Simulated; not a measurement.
# Single-point calculation, with input and output: Ir

- system: Ir (Fm-3m, 1 atom in the cell)
- method: DFT, r2SCAN, plane waves, PAW

The run did not end well. Figures and captions count atoms from 1; the log counts them from 0 in places.

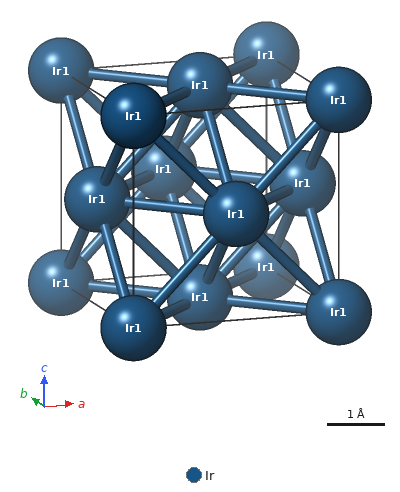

*The structure as given in the input (ball-and-stick view of the cell 4 times as large as that of the calculation, set on its symmetry axes, seen slightly off an axis; atoms are numbered from 1 in the order of the input). An atom can appear more than once, as a periodic image.*

## Input file
```yaml
crystal:
  lattice:
    - [0.0, 1.9200010851, 1.9200010851]
    - [1.9200010851, 0.0, 1.9200010851]
    - [1.9200010851, 1.9200010851, 0.0]
  atoms:
    - { symbol: Ir, position: [0.0, 0.0, 0.0] }
basis:
  ecutwfc: 500
  ecutrho_ratio: 4
kpoints:
  mp_grid: { grid: [16, 16, 16] }
hamiltonian:
  xc: r2scan
scf:
  occupations: { method: gaussian, width: 0.05 }
  lower_state_search: full
output:
  forces: true
  stress: true
  write_density: true
  write_potential: true
  elf: true
  volumetric_format: npy
```

Command:
```bash
dft run input.yaml --threads 4 --pin off --max-ram 9216MiB --backend cpu --events-out ev --progress --plain --runs-dir out
```

## Output
```
the run goes by scf.lower_state_search full: where its kind and settings allow, a search for a lower-energy state can add stability tests and further SCF calculations, which can take many times as long as the SCF (see the manual's entry of the key); standard usually adds fewer, off none
Engine: dft, aarch64-unknown-linux-gnu
Pseudopotentials: kind: paw
Pseudopotential: Ir, paw, valence charge 17, recommended cutoff 500 eV (meta_gga), Ir.paw
Functional definition: r2SCAN
  parameter k0 = 0.174
  parameter k1 = 0.065
  parameter a1 = 4.9479
  exchange = r2scan_x(k0 = k0, k1 = k1, a1 = a1)
  correlation = r2scan_c
Crystal: 1 atoms, lattice volume = 14.156 Å³
Basis set: ecut = 500 eV, 339 PW (Γ), exchange–correlation on 80×80×80 points (64 copies of the dense FFT grid, shifted against one another)
Bands: 13, of which v1, the nominal top of the filled ones, is band 9 counted from 1 (8 counted from 0)
Symmetry: 48 space group operations
Space group: Fm-3m (ITA 225), of the structure as read, at distance tolerance 2.4e-5 Å
k-points: 145 of 4096
Non-local potential: Ir, projectors of the file, l = 0: 3, l = 1: 2, l = 2: 2, l = 3: 1
PAW form: soft (Blöchl's): semilocal exchange-correlation on the pseudo side does not see the compensation charge
PAW frozen core: Ir, regenerated for the run's functional (the file was generated under x = pbe(κ = 0.804, μ = 0.2195149727645171), c = pbe(β = 0.06672455060314922))
PAW one-centre angular grid: Ir, 590 points (default); XC on 160 Gauss nodes
Initial density: superposition of atomic densities (neutral atoms: chi_scale 0, normalization atom), corrected by the library's trained network
Initial wavefunctions: pseudopotential atomic-orbital guess
Functional: x = r2scan, c = r2scan; τ floored in thin density (d = 2e-4 eV/Å³)
SCF iter   1: F=-11948.711538 eV  HF=-11948.687267 eV  |F-HF|=2.43e-2  |Δ(HF+E_count)|=         —  Δρ=1.16e-2  dr2=8.94e-3  dr2_τ=3.81e-2  ethr=1.77e-3  ⟨swp⟩=5.3  Hψ=11543  notcnv=0
preconditioner: auto → none  [metal: Δε(μ)=0.040 eV  Ē_g=14.924 eV  σ=0.050 eV  W_gap=0.42  n_scr=0 (ndim 8)  ℏωp=29.6 eV  f_vac=0.000  D(μ)=1.41/eV (n_scr^D=14)]
SCF iter   2: F=-11948.714291 eV  HF=-11948.713617 eV  |F-HF|=6.74e-4  |Δ(HF+E_count)|=   2.64e-2  Δρ=5.33e-3  dr2=9.10e-4  dr2_τ=5.05e-4  ethr=5.26e-5  ⟨swp⟩=2.0  Hψ=4845  notcnv=0  defer=76
SCF iter   3: F=-11948.714367 eV  HF=-11948.714290 eV  |F-HF|=7.69e-5  |Δ(HF+E_count)|=   6.73e-4  Δρ=1.76e-3  dr2=9.56e-5  dr2_τ=2.86e-5  ethr=5.35e-6  ⟨swp⟩=2.0  Hψ=2930  notcnv=0  defer=76
SCF iter   4: F=-11948.714375 eV  HF=-11948.714374 eV  |F-HF|=3.52e-7  |Δ(HF+E_count)|=   8.47e-5  Δρ=1.39e-4  dr2=1.05e-6  dr2_τ=1.17e-7  ethr=5.62e-7  ⟨swp⟩=2.3  Hψ=2665  notcnv=0  defer=76
SCF iter   5: F=-11948.714375 eV  HF=-11948.714375 eV  |F-HF|=3.15e-9  |Δ(HF+E_count)|=   7.55e-7  Δρ=3.67e-5  dr2=1.10e-7  dr2_τ=1.64e-8  ethr=6.17e-9  ⟨swp⟩=2.0  Hψ=2747  notcnv=0  defer=76
SCF iter   6: F=-11948.714375 eV  HF=-11948.714375 eV  |F-HF|=3.27e-11  |Δ(HF+E_count)|=   3.57e-8  Δρ=1.12e-5  dr2=1.16e-8  dr2_τ=1.04e-9  ethr=5.88e-10  ⟨swp⟩=8.9  Hψ=10579  notcnv=0
SCF 1 converged in 6 iterations: F = -11948.714375 eV  dr2 = 1.16e-8
  greatest PAW one-centre occupation: 1.000 electrons in one spin orbital (limit 2), on the Ir atom at site 0 (counted from 0), in its partial waves of l = 0
Symmetry: 1 space group operations
k-points: 2052 of 4096 (time reversal used)
Initial density: read from a saved state, or passed on in memory by an earlier SCF of this step, an earlier step, the calling program or the single point that the run made first
iter 1 solved again at ethr=8.43e-9 eV; its pass at ethr=3.10e-3 eV (dr2=1.43e-6 eV) is discarded
SCF iter   1: F=-11948.714375 eV  HF=-11948.714375 eV  |F-HF|=9.09e-12  |Δ(HF+E_count)|=         —  Δρ=1.13e-5  dr2=1.18e-8  dr2_τ=1.05e-9  ethr=8.43e-9  ⟨swp⟩=3.0  Hψ=230025  notcnv=0
preconditioner: auto → none  [metal: Δε(μ)=0.036 eV  Ē_g=14.880 eV  σ=0.050 eV  W_gap=0.39  n_scr=0 (ndim 8)  ℏωp=29.6 eV  f_vac=0.000  D(μ)=1.42/eV (n_scr^D=14)]
SCF iter   2: F=-11948.714375 eV  HF=-11948.714375 eV  |F-HF|=1.97e-9  |Δ(HF+E_count)|=   1.62e-9  Δρ=5.38e-6  dr2=1.25e-9  dr2_τ=5.55e-10  ethr=6.97e-11  ⟨swp⟩=2.2  Hψ=52839  notcnv=0
SCF 2 converged in 2 iterations: F = -11948.714375 eV  dr2 = 1.25e-9
Step cancelled. What follows is not a result of the run: it is the report of the last solve that finished, which converged after 2 SCF iterations.
Free energy (F): -11948.714375 eV
Harris-Foulkes:  -11948.714375 eV  (|F-HF|=1.97e-9)
Internal energy: -11948.712603 eV  (E = F + TS)
E sigma→0 (E₀):  -11948.713489 eV
Entropy (-TS):   -0.001772 eV (-1.772 meV/atom)
Fermi energy:    25.553861 eV
--- Per-component energies (eV) ---
  E_band       = -100.820317
  E_kinetic    = 623.742190
  E_local      = -1067.099985  (includes V_loc(G=0)·N_el)
  E_nonlocal   = 73.973322
  E_hartree    = 410.638228
  E_xc         = -255.554533
  E_vxc        = -333.695985  (∫ρ·V_xc dr)
  E_paw        = -9249.735344  (= ΣΔE_a)
  E_vpaw       = -239.729490  (= ΣTr[D̂ρ^β])
  E_aug_tail   = -0.000019  (compensation charges beyond the density's cutoff)
  E_vtau       = 20.713163  (kinetic-family band-sum trace: ∫τ·v_τ [+ j·A + Jᵃ·Aᵃ] dr)
  E_ewald      = -2484.359567
  E_core_change = -0.316894  (= ΣΔE_core)
  E_smearing   = -0.001772  (= −TS)
  E_closure    = 0.000000  (closes the sum)
  Σ components = -11948.714375   (vs F -11948.714375, Δ=0.00e0)
End of that report.
Error: SIGTERM received: cancelled by the caller after 16 completed passes of a stability check
```

## Outcome

- outcome: stopped at the time limit
- space group (tolerance 0.01 Å): Fm-3m (225)
- hardware: 4 threads of Arm Neoverse V1, 24 GiB of memory available, shared host
- wall time: 63 s (CPU time 4.2 min)
- peak memory: 1 GiB

Settings chosen away from the usual ones: scf.lower_state_search = "full". The run was cut off by its time limit, so the output is incomplete. The program warns: cancelled by the caller after 16 completed passes of a stability check.
